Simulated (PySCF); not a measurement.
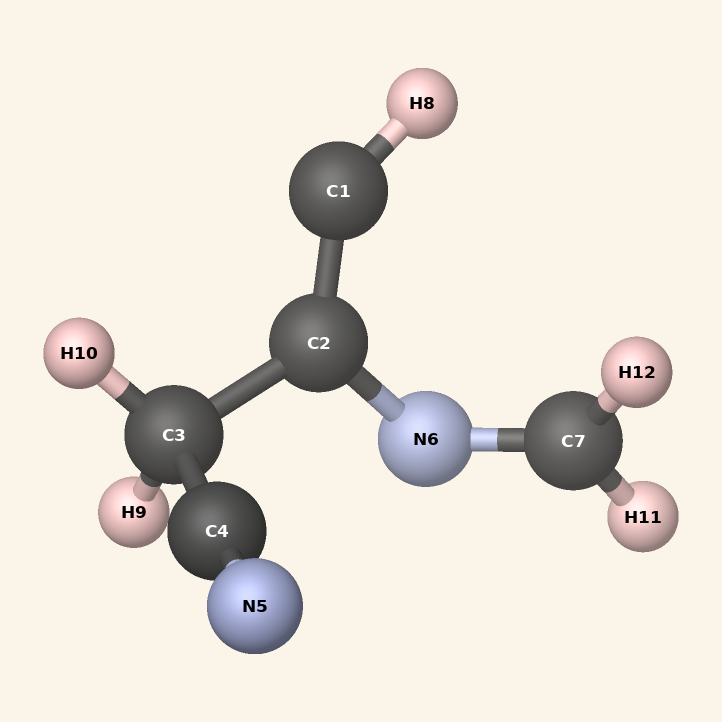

The species is neutral and a spin doublet. The geometry was computed by an optimisation with GFN2-xTB. No frequency run is at hand to confirm it as a minimum. Method: UKS B3LYP, pcH-1 on C H N, non-relativistic (PySCF 2.14.0). Fermi-contact and spin-dipolar terms alone, no spin-orbit part.

### Which nucleus has the largest dipolar (anisotropic) hyperfine coupling?

13C at C1: principal values −81.9, −58.8, 140.8 MHz.

List the isotropic and dipolar parts for the nuclei with the largest dipolar parts, one of each equivalent set.

```
atom  isotope  a_iso (MHz)   dipolar part (MHz)
  C1      13C        321.4  −81.9, −58.8, 140.8
  H8       1H         30.3    −32.3, −7.9, 40.1
  C2      13C         −8.5     −19.1, 2.1, 17.1
  N6      14N          3.4      −6.1, −3.6, 9.8
 H10       1H         −1.4      −5.6, −2.7, 8.3
  C3      13C         32.9      −3.7, −3.1, 6.8
 H12       1H          6.4      −2.9, −2.7, 5.7
  H9       1H         −2.4      −2.4, −1.6, 4.0
```

Time and hardware: the PySCF run behind this (12 atoms in its input) took 38 s of wall time on one thread of Arm Neoverse V1, with a peak memory of 0.89 GiB. The host was shared with other jobs, which can slow a run.
